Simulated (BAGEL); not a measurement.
**C3H4AlF (SMILES CC#[C][AlH][F]) at RI-MP2/cc-pVDZ (density fitting with qzvpp-jkfit)**

Aim: the energy change on altering one bond length of C3H4AlF at RI-MP2/cc-pVDZ (density fitting with qzvpp-jkfit), from 2 runs. 

Program for the calculation: BAGEL 1.2.2.

2 further runs of the same task are left out: 2 set aside as unsound or not needed.

## 1. The system as given

C3H4AlF has 9 atoms, charge 0, and is taken as a singlet. SMILES: `CC#[C][AlH][F]`. The shape comes from GFN2-xTB, which is rough for such elements, and wasn't checked as a minimum.

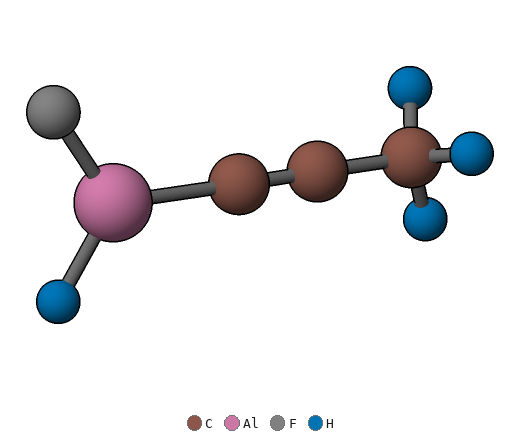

Viewed from a chosen angle; carbon brown, aluminium pink, fluorine grey, hydrogen blue.

## 2. The energy at RI-MP2/cc-pVDZ (density fitting with qzvpp-jkfit)

Contents of mp2.json:

```json
{ "bagel": [

{
  "title": "molecule",
  "basis": "cc-pvdz.json",
  "df_basis": "qzvpp-jkfit",
  "angstrom": true,
  "geometry": [
    { "atom": "C", "xyz": [    1.977470,    0.512520,   -0.231510 ] },
    { "atom": "C", "xyz": [    0.588510,    0.149630,   -0.062070 ] },
    { "atom": "C", "xyz": [   -0.580130,   -0.145430,    0.093640 ] },
    { "atom": "Al", "xyz": [   -2.429230,   -0.644210,    0.309880 ] },
    { "atom": "F", "xyz": [   -3.597110,   -0.282460,   -0.794870 ] },
    { "atom": "H", "xyz": [    2.115970,    1.569870,   -0.005140 ] },
    { "atom": "H", "xyz": [    2.602160,   -0.077750,    0.439070 ] },
    { "atom": "H", "xyz": [    2.288710,    0.327980,   -1.259690 ] },
    { "atom": "H", "xyz": [   -2.966340,   -1.410150,    1.510670 ] }
  ]
},
{
  "title": "hf"
},
{
  "title": "mp2",
  "ncore": 9
}

]}
```

The basis set cc-pVDZ is read from a file made from the Basis Set Exchange's data (not shown).

The run is started by

```sh
BAGEL_NUM_THREADS=1 BAGEL mp2.json > mp2.out
```

Log:

```text
* using 1 threads per process

  ===============================================================
  ===============================================================

  *** Geometry ***

  { "atom" : "C", "xyz" : [      3.736877,      0.968522,     -0.437490 ] },
  { "atom" : "C", "xyz" : [      1.112123,      0.282760,     -0.117295 ] },
  { "atom" : "C", "xyz" : [     -1.096287,     -0.274823,      0.176954 ] },
  { "atom" : "Al", "xyz" : [     -4.590579,     -1.217380,      0.585588 ] },
  { "atom" : "F", "xyz" : [     -6.797553,     -0.533772,     -1.502087 ] },
  { "atom" : "H", "xyz" : [      3.998604,      2.966624,     -0.009713 ] },
  { "atom" : "H", "xyz" : [      4.917370,     -0.146926,      0.829722 ] },
  { "atom" : "H", "xyz" : [      4.325035,      0.619792,     -2.380469 ] },
  { "atom" : "H", "xyz" : [     -5.605570,     -2.664797,      2.854753 ] },

  Number of auxiliary basis functions:      502

  Since a DF basis is specified, we compute 2- and 3-index integrals:
    o Being stored without compression. Storage requirement is 0.035 GB

  Number of basis functions:       94
  Number of electrons      :       44

    * METHOD: MOLECULE                             0.75

  *** RHF ***

  === Nuclear Repulsion ===
   170.4902900360

      * DIIS with orbital gradients will be used.

  === RHF iteration (cc-pvdz.json) ===
      0       -457.09565026          0.01418565           0.21
      1       -457.26529443          0.00804859           0.17
      2       -457.32815340          0.00163326           0.17
      3       -457.33072704          0.00046028           0.16
      4       -457.33094885          0.00009749           0.16
      5       -457.33095685          0.00005695           0.17
      6       -457.33095946          0.00002575           0.17
      7       -457.33096091          0.00001070           0.29
      8       -457.33096122          0.00000496           0.20
      9       -457.33096128          0.00000176           0.19
     10       -457.33096129          0.00000064           0.18
     11       -457.33096129          0.00000022           0.17
     12       -457.33096129          0.00000010           0.14
     13       -457.33096129          0.00000004           0.18
     14       -457.33096129          0.00000001           0.17
    * SCF iteration converged.

    * Permanent dipole moment:
           (   -1.207858,    -0.083010,    -0.282258) a.u.

    * METHOD: HF                                   3.19

  *** RHF ***

  === Nuclear Repulsion ===
   170.4902900360

      * DIIS with orbital gradients will be used.

  === RHF iteration (cc-pvdz.json) ===
      0       -457.33096129          0.00000001           0.20
    * SCF iteration converged.

    * Permanent dipole moment:
           (   -1.207858,    -0.083010,    -0.282258) a.u.

  === DF-MP2 calculation ===

    * freezing 9 orbitals
    * 3-index integral transformation done
    * assembly done

      MP2 correlation energy:   -0.6357728035      0.21

      MP2 total energy:       -457.9667340925

    * METHOD: MP2                                  0.65

  ===============================================================
```

Wall time 5.4 s (1 thread of Intel Xeon at 2.50GHz (Skylake/Cascade Lake), shared host).

## 3. The distorted shape

Contents of job.json:

```json
{ "bagel": [

{
  "title": "molecule",
  "basis": "cc-pvdz.json",
  "df_basis": "qzvpp-jkfit",
  "angstrom": true,
  "geometry": [
    { "atom": "C", "xyz": [    2.671929,    0.693959,   -0.316227 ] },
    { "atom": "C", "xyz": [    0.588510,    0.149630,   -0.062070 ] },
    { "atom": "C", "xyz": [   -0.580130,   -0.145430,    0.093640 ] },
    { "atom": "Al", "xyz": [   -2.429230,   -0.644210,    0.309880 ] },
    { "atom": "F", "xyz": [   -3.597110,   -0.282460,   -0.794870 ] },
    { "atom": "H", "xyz": [    2.810429,    1.751309,   -0.089857 ] },
    { "atom": "H", "xyz": [    3.296619,    0.103689,    0.354353 ] },
    { "atom": "H", "xyz": [    2.983169,    0.509419,   -1.344407 ] },
    { "atom": "H", "xyz": [   -2.966340,   -1.410150,    1.510670 ] }
  ]
},
{ "title": "hf", "charge": 0 },
{ "title": "mp2", "charge": 0, "ncore": 9 }

]}
```

The basis set cc-pVDZ is read from a file made from the Basis Set Exchange's data (not shown).

The run is started by

```sh
BAGEL_NUM_THREADS=1 BAGEL job.json > job.out
```

Log:

```text
* using 1 threads per process

  ===============================================================
  ===============================================================

  *** Geometry ***

  { "atom" : "C", "xyz" : [      5.049214,      1.311392,     -0.597582 ] },
  { "atom" : "C", "xyz" : [      1.112123,      0.282760,     -0.117295 ] },
  { "atom" : "C", "xyz" : [     -1.096287,     -0.274823,      0.176954 ] },
  { "atom" : "Al", "xyz" : [     -4.590579,     -1.217380,      0.585588 ] },
  { "atom" : "F", "xyz" : [     -6.797553,     -0.533772,     -1.502087 ] },
  { "atom" : "H", "xyz" : [      5.310941,      3.309494,     -0.169805 ] },
  { "atom" : "H", "xyz" : [      6.229707,      0.195944,      0.669630 ] },
  { "atom" : "H", "xyz" : [      5.637372,      0.962662,     -2.540561 ] },
  { "atom" : "H", "xyz" : [     -5.605570,     -2.664797,      2.854753 ] },

  Number of auxiliary basis functions:      502

  Since a DF basis is specified, we compute 2- and 3-index integrals:
    o Being stored without compression. Storage requirement is 0.035 GB

  Number of basis functions:       94
  Number of electrons      :       44

    * METHOD: MOLECULE                             0.66

  *** RHF ***

  === Nuclear Repulsion ===
   160.3372950956

      * DIIS with orbital gradients will be used.

  === RHF iteration (cc-pvdz.json) ===
      0       -456.97817186          0.01403693           0.15
      1       -457.14286865          0.00809099           0.14
      2       -457.20848471          0.00173853           0.16
      3       -457.21215000          0.00057036           0.14
      4       -457.21245446          0.00016363           0.16
      5       -457.21248608          0.00009405           0.15
      6       -457.21249475          0.00003563           0.15
      7       -457.21249777          0.00001321           0.16
      8       -457.21249808          0.00000791           0.15
      9       -457.21249819          0.00000445           0.15
     10       -457.21249824          0.00000199           0.14
     11       -457.21249825          0.00000103           0.13
     12       -457.21249825          0.00000050           0.15
     13       -457.21249825          0.00000019           0.15
     14       -457.21249825          0.00000006           0.13
     15       -457.21249825          0.00000004           0.11
     16       -457.21249825          0.00000002           0.13
     17       -457.21249825          0.00000001           0.14
     18       -457.21249825          0.00000001           0.16
    * SCF iteration converged.

    * Permanent dipole moment:
           (   -1.913039,    -0.266661,    -0.197159) a.u.

    * METHOD: HF                                   3.15

  *** RHF ***

  === Nuclear Repulsion ===
   160.3372950956

      * DIIS with orbital gradients will be used.

  === RHF iteration (cc-pvdz.json) ===
      0       -457.21249825          0.00000001           0.16
    * SCF iteration converged.

    * Permanent dipole moment:
           (   -1.913038,    -0.266660,    -0.197159) a.u.

  === DF-MP2 calculation ===

    * freezing 9 orbitals
    * 3-index integral transformation done
    * assembly done

      MP2 correlation energy:   -0.6420445884      0.09

      MP2 total energy:       -457.8545428359

    * METHOD: MP2                                  0.46

  ===============================================================
```

Wall time 4.8 s (1 thread of Intel Xeon at 2.50GHz (Skylake/Cascade Lake), shared host).

## 4. Results

At RI-MP2/cc-pVDZ (density fitting with qzvpp-jkfit), 9 core orbitals frozen:

```
                                                         quantity          value
                                        first shape: total energy  -457.96673 Eh
         first shape: correlation energy (9 core orbitals frozen)     -635.8 mEh
                                    distorted shape: total energy  -457.85454 Eh
     distorted shape: correlation energy (9 core orbitals frozen)     -642.0 mEh
energy change with the C1–C2 bond stretched from 1.446 to 2.168 Å       3.053 eV
```

**Reading.** With the C1–C2 bond stretched from 1.446 to 2.168 Å the energy rises by 3.05 eV (70 kcal/mol). The first shape isn't relaxed at this level, so the change isn't measured from a minimum.
